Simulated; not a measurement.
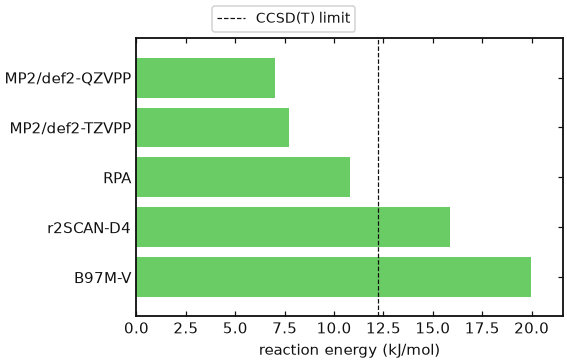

Electronic reaction energy of CH₇ClOSi₂ (CO[SiH]([SiH3])Cl) + CH₃FS (FCS) → CH₅FSSi (FC([SiH3])S) + CH₅ClOSi (CO[SiH2]Cl) (SMILES in brackets) at several levels (functionals in def2-TZVPP unless a basis is named), isolated molecules at PBE0-D4 triple-zeta geometries, minima by their frequencies, no zero-point or thermal terms. The line is frozen-core CCSD(T) at the basis limit (MP2 extrapolated from triple and quadruple zeta, plus CCSD(T) less MP2 in a smaller set). RPA holds a correlation term that converges slowly with the basis, so part of the distance to the limit is basis error. The distance of MP2/def2-QZVPP and MP2/def2-TZVPP to the limit includes basis error.

**What range do the values span, the line included?**

From 7.0 kJ/mol (MP2/def2-QZVPP) to 20.0 kJ/mol (B97M-V).

**What do zero-point energy and temperature add?**

Zero-point change −5.4 kJ/mol; at 298.15 K and 1 bar the CCSD(T) limit plus thermal terms gives an enthalpy of reaction of 5.2 and a free energy of 8.5 kJ/mol (harmonic PBE0-D4 modes, ideal gas).

Caveats: one conformer of each flexible molecule.
